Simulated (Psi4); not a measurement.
**Run report: AlClOF (charge −1), single-point calculation**

- system: AlClOF, charge −1
- method: PBE0/def2-TZVPD, RKS (Psi4 1.11)

The geometry was optimised with PBE0/def2-TZVPD.

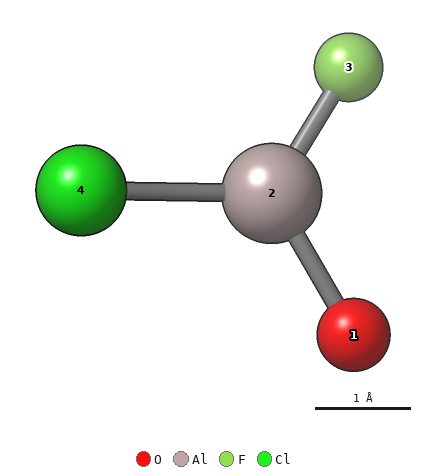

**Figure 1.** The structure (ball-and-stick view, seen at a tilt; atoms are numbered from 1 in the order of the input). Sticks mark near contacts. Bond lengths as drawn: Al–Cl 2.06 Å, Al–F 1.63 Å and Al–O 1.72 Å.

## The input (job.in)
```
memory 1.6 GB

molecule {
  -1 1
  O      1.88366577     1.11169564     2.45146044
  Al     0.11679641    -0.17519273     0.03338012
  F      0.52599960    -3.15303638    -0.65695006
  Cl    -2.41764001     2.10247338    -1.86223250
  units bohr
  symmetry c1
}

set basis def2-TZVPD
set reference rks

energy("pbe0")
print_variables()
```

Command:
```bash
psi4 job.in job.out -n 1
```

## The program's output
```
Psi4 1.11 release

   => Loading Basis Set <=

    Name: DEF2-TZVPD
    Role: ORBITAL
    Keyword: BASIS

         ---------------------------------------------------------
                                   SCF
                              RKS Reference
                        1 Threads,   1525 MiB Core
         ---------------------------------------------------------

  ==> Geometry <==

    Molecular point group: c1
    Full point group: C1

    Geometry (in Bohr), charge = -1, multiplicity = 1:

       Center              X                  Y                   Z               Mass
    ------------   -----------------  -----------------  -----------------  -----------------
         O            2.309361519752     0.836557280989     2.838175462705    15.994914619570
         AL           0.542492159752    -0.450331089011     0.420095142705    26.981538530000
         F            0.951695349752    -3.428174739011    -0.270235037295    18.998403162730
         CL          -1.991944260248     1.827335020989    -1.475517477295    34.968852682000

  Running in c1 symmetry.

  Rotational constants: A =      0.23387  B =      0.10757  C =      0.07368 [cm^-1]
  Rotational constants: A =   7011.09857  B =   3224.92401  C =   2208.89119 [MHz]
  Nuclear repulsion =  186.674092475537009

  Charge       = -1
  Multiplicity = 1
  Electrons    = 48
  Nalpha       = 24
  Nbeta        = 24

  ==> Algorithm <==

  SCF Algorithm Type is DF.
  DIIS enabled.
  MOM disabled.
  Fractional occupation disabled.
  Guess Type is SAD.
  Energy threshold   = 1.00e-06
  Density threshold  = 1.00e-06
  Integral threshold = 1.00e-12

  ==> Primary Basis <==

  Basis Set: DEF2-TZVPD
    Blend: DEF2-TZVPD
    Number of shells: 59
    Number of basis functions: 169
    Number of Cartesian functions: 193
    Spherical Harmonics?: true
    Max angular momentum: 3

  ==> DFT Potential <==

   => LibXC <=

    Version 7.1.2

   => Composite Functional: PBE0 <=

    PBE0 Hyb-GGA Exchange-Correlation Functional

    Deriv               =              1
    GGA                 =           TRUE
    Meta                =          FALSE

    Exchange Hybrid     =           TRUE
    MP2 Hybrid          =          FALSE

   => Exchange Functionals <=

    0.7500   Perdew, Burke & Ernzerhof

   => Exact (HF) Exchange <=

    0.2500               HF

   => Correlation Functionals <=

    1.0000   Perdew, Burke & Ernzerhof

   => LibXC Density Thresholds  <==

    XC_HYB_GGA_XC_PBEH:  1.00E-15

   => Molecular Quadrature <=

    Radial Scheme          =       TREUTLER
    Pruning Scheme         =           NONE
    Nuclear Scheme         =       TREUTLER

    Blocking Scheme        =         OCTREE
    BS radius alpha        =              1
    Pruning alpha          =              1
    Radial Points          =             75
    Spherical Points       =            302
    Total Points           =          88010
    Total Blocks           =            735
    Max Points             =            256
    Max Functions          =            160
    Weights Tolerance      =       1.00E-15

   => Loading Basis Set <=

    Name: (DEF2-TZVPD AUX)
    Role: JKFIT
    Keyword: DF_BASIS_SCF

  ==> Integral Setup <==

  DFHelper Memory: AOs need 0.091 GiB; user supplied 0.795 GiB.
  SCF_SUBTYPE=INCORE selected. In-core MEM_DF algorithm will be used.
  Using in-core AOs.

  ==> MemDFJK: Density-Fitted J/K Matrices <==

    J tasked:                   Yes
    K tasked:                   Yes
    wK tasked:                   No
    Memory [MiB]:               814
    Algorithm:                 Core
    Schwarz Cutoff:           1E-12
    Mask sparsity (%):       3.4313
    Fitting Condition:        1E-10

   => Auxiliary Basis Set <=

  Basis Set: (DEF2-TZVPD AUX)
    Blend: DEF2-UNIVERSAL-JKFIT
    Number of shells: 126
    Number of basis functions: 410
    Number of Cartesian functions: 496
    Spherical Harmonics?: true
    Max angular momentum: 4

  Cached 100.0% of DFT collocation blocks in 0.323 [GiB].

  Minimum eigenvalue in the overlap matrix is 4.3247464518E-04.
  Reciprocal condition number of the overlap matrix is 6.1680317352E-05.
    Using symmetric orthogonalization.

  ==> Pre-Iterations <==

  SCF Guess: Superposition of Atomic Densities via on-the-fly atomic UHF (no occupation information).

   -------------------------
    Irrep   Nso     Nmo
   -------------------------
     A        169     169
   -------------------------
    Total     169     169
   -------------------------

  ==> Iterations <==

                           Total Energy        Delta E     RMS |[F,P]|

   @DF-RKS iter SAD:  -876.64703846481507   -8.76647e+02   0.00000e+00
   @DF-RKS iter   1:  -877.08648217543202   -4.39444e-01   6.61068e-03 ADIIS/DIIS
   @DF-RKS iter   2:  -868.12841503519803    8.95807e+00   1.30939e-02 ADIIS/DIIS
   @DF-RKS iter   3:  -877.11381065515934   -8.98540e+00   5.63340e-03 ADIIS/DIIS
   @DF-RKS iter   4:  -877.39422429267006   -2.80414e-01   3.36949e-03 ADIIS/DIIS
   @DF-RKS iter   5:  -877.55616548358489   -1.61941e-01   1.27082e-03 ADIIS/DIIS
   @DF-RKS iter   6:  -877.57384988818751   -1.76844e-02   4.86199e-04 ADIIS/DIIS
   @DF-RKS iter   7:  -877.57583184961220   -1.98196e-03   2.00723e-04 ADIIS/DIIS
   @DF-RKS iter   8:  -877.57625072689132   -4.18877e-04   5.83061e-05 DIIS
   @DF-RKS iter   9:  -877.57629199056998   -4.12637e-05   6.84621e-06 DIIS
   @DF-RKS iter  10:  -877.57629234232968   -3.51760e-07   5.15463e-06 DIIS
   @DF-RKS iter  11:  -877.57629266105141   -3.18722e-07   7.35078e-07 DIIS
  Energy and wave function converged.

  ==> Post-Iterations <==

   Electrons on quadrature grid:
      Ntotal   =   47.9999845323 ; deviation = -1.547e-05

    Orbital Energies [Eh]
    ---------------------

    Doubly Occupied:

       1A   -101.531124     2A    -55.956445     3A    -24.564061
       4A    -18.910415     5A     -9.359757     6A     -7.089990
       7A     -7.087572     8A     -7.086973     9A     -3.987906
      10A     -2.521759    11A     -2.517759    12A     -2.513648
      13A     -1.009879    14A     -0.677471    15A     -0.634934
      16A     -0.313248    17A     -0.263862    18A     -0.262574
      19A     -0.245360    20A     -0.195430    21A     -0.189768
      22A     -0.085509    23A     -0.043610    24A     -0.035177

    Virtual:

      25A      0.112866    26A      0.148595    27A      0.158943
      28A      0.161376    29A      0.189514    30A      0.198146
      31A      0.200804    32A      0.209655    33A      0.219752
      34A      0.222654    35A      0.238800    36A      0.252764
      37A      0.275376    38A      0.291840    39A      0.301287
      40A      0.308227    41A      0.313399    42A      0.330103
      43A      0.336066    44A      0.358769    45A      0.371387
      46A      0.374556    47A      0.374694    48A      0.380607
      49A      0.381770    50A      0.451238    51A      0.457385
      52A      0.459470    53A      0.495317    54A      0.498459
      55A      0.501984    56A      0.517650    57A      0.554565
      58A      0.566462    59A      0.645192    60A      0.650405
      61A      0.681370    62A      0.695164    63A      0.716189
      64A      0.718967    65A      0.725518    66A      0.752228
      67A      0.755456    68A      0.771976    69A      0.780912
      70A      0.794312    71A      0.798869    72A      0.802983
      73A      0.806785    74A      0.834840    75A      0.849893
      76A      0.884281    77A      0.926863    78A      0.933493
      79A      0.990675    80A      1.021320    81A      1.034811
      82A      1.045100    83A      1.053809    84A      1.093567
      85A      1.099956    86A      1.127955    87A      1.173163
      88A      1.174950    89A      1.253331    90A      1.262751
      91A      1.270580    92A      1.283701    93A      1.317083
      94A      1.335812    95A      1.348417    96A      1.412623
      97A      1.497775    98A      1.527021    99A      1.664638
     100A      2.055731   101A      2.066765   102A      2.118866
     103A      2.120716   104A      2.142095   105A      2.165664
     106A      2.169724   107A      2.194176   108A      2.238937
     109A      2.254842   110A      2.283623   111A      2.301134
     112A      2.347274   113A      2.384364   114A      2.466013
     115A      2.467194   116A      2.476492   117A      2.525229
     118A      2.526024   119A      2.585561   120A      2.590732
     121A      2.603918   122A      2.621277   123A      2.645400
     124A      2.686255   125A      2.931509   126A      2.980226
     127A      3.076013   128A      3.129665   129A      3.381950
     130A      3.411402   131A      3.627816   132A      3.694187
     133A      3.868002   134A      4.037576   135A      4.466246
     136A      5.464521   137A      5.466421   138A      5.498473
     139A      5.520952   140A      5.548877   141A      5.581411
     142A      5.595019   143A      6.727311   144A      6.739228
     145A      6.829788   146A      6.933178   147A      7.024720
     148A      7.077362   149A      7.077967   150A      7.097337
     151A      7.118543   152A      7.131685   153A      7.149583
     154A      7.178058   155A      8.358752   156A      8.690197
     157A      8.712125   158A      8.760114   159A      8.879338
     160A      9.020593   161A      9.559519   162A      9.937376
     163A     10.072923   164A     11.011881   165A     11.123694
     166A     11.350755   167A     25.403430   168A     43.900375
     169A     57.455116

    Final Occupation by Irrep:
              A
    DOCC [    24 ]
    NA   [    24 ]
    NB   [    24 ]

  @DF-RKS Final Energy:  -877.57629266105141

   => Energetics <=

    Nuclear Repulsion Energy =            186.6740924755370088
    One-Electron Energy =               -1599.0207205738015546
    Two-Electron Energy =                 584.5764868293373411
    DFT Exchange-Correlation Energy =     -49.8061513921241996
    Empirical Dispersion Energy =           0.0000000000000000
    VV10 Nonlocal Energy =                  0.0000000000000000
    Total Energy =                       -877.5762926610514114

Computation Completed

Properties will be evaluated at   0.000000,   0.000000,   0.000000 [a0]

Properties computed using the SCF density matrix

 Multipole Moments:

 ------------------------------------------------------------------------------------
     Multipole            Electronic (a.u.)      Nuclear  (a.u.)        Total (a.u.)
 ------------------------------------------------------------------------------------

 L = 1.  Multiply by 2.5417464519 to convert [e a0] to [Debye]
 Dipole X            :         -1.7309035            0.2294960           -1.5014076
 Dipole Y            :         -1.4991405            1.0492768           -0.4498637
 Dipole Z            :         -2.4598444            0.6507281           -1.8091163
 Magnitude           :                                                    2.3936382

 ------------------------------------------------------------------------------------

	total time  =          8 seconds =       0.13 minutes

  Variable Map:
  ----------------------------------------------------------------------------
  "CURRENT ENERGY"              =>    -877.576292661051
  "CURRENT REFERENCE ENERGY"    =>    -877.576292661051
  "DD SOLVATION ENERGY"         =>       0.000000000000
  "DFT FUNCTIONAL TOTAL ENERGY" =>    -877.576292661051
  "DFT TOTAL ENERGY"            =>    -877.576292661051
  "DFT VV10 ENERGY"             =>       0.000000000000
  "DFT XC ENERGY"               =>     -49.806151392124
  "GRID ELECTRONS ALPHA"        =>      23.999992266160
  "GRID ELECTRONS BETA"         =>      23.999992266160
  "GRID ELECTRONS TOTAL"        =>      47.999984532321
  "NUCLEAR REPULSION ENERGY"    =>     186.674092475537
  "ONE-ELECTRON ENERGY"         =>   -1599.020720573802
  "PCM POLARIZATION ENERGY"     =>       0.000000000000
  "PE ENERGY"                   =>       0.000000000000
  "SCF ITERATION ENERGY"        =>    -877.576292661051
  "SCF ITERATIONS"              =>      11.000000000000
  "SCF TOTAL ENERGY"            =>    -877.576292661051
  "TWO-ELECTRON ENERGY"         =>     584.576486829337
  "XC GRID RADIAL POINTS"       =>      75.000000000000
  "XC GRID SPHERICAL POINTS"    =>     302.000000000000
  "XC GRID TOTAL POINTS"        =>   88010.000000000000

  Array Variable Map:
  ----------------------------------------------------------------------------
  "CURRENT DIPOLE"              =>      -1.501407578293 ... -1.809116281934 1 by 3
  "SCF DIPOLE"                  =>      -1.501407578293 ... -1.809116281934 1 by 3
  "SCF TOTAL ENERGIES"          =>    -876.647038464815 ... -877.576292661051 1 by 12

    Psi4 run time: 0:00:08.42
```

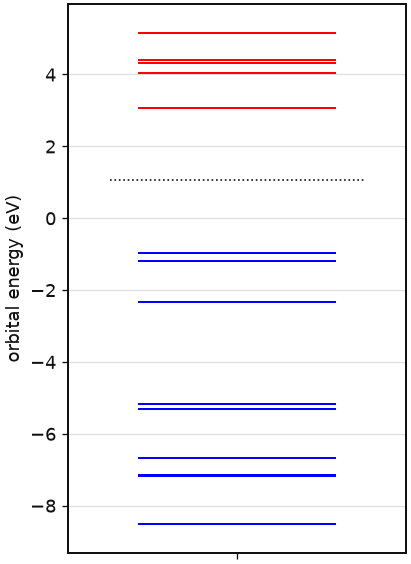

**Figure 2.** Orbital energies near the frontier; the dotted line parts filled from empty levels, and levels within 0.02 eV of each other stand side by side. Highest filled −0.96 eV, lowest empty 3.07 eV, 4.03 eV apart.

## Key numbers

```json
{"quantity": "outcome", "value": "converged"}
{"quantity": "total energy", "value": "−877.576293 hartree"}
{"quantity": "basis functions", "value": "169"}
{"quantity": "HOMO", "value": "−0.96 eV"}
{"quantity": "LUMO", "value": "3.07 eV"}
{"quantity": "hardware", "value": "1 thread of Intel Xeon @ 2.50GHz (Skylake/Cascade Lake), 96 GiB of memory available, shared host"}
{"quantity": "wall time", "value": "9.9 s"}
{"quantity": "peak memory", "value": "0.63 GiB"}
```
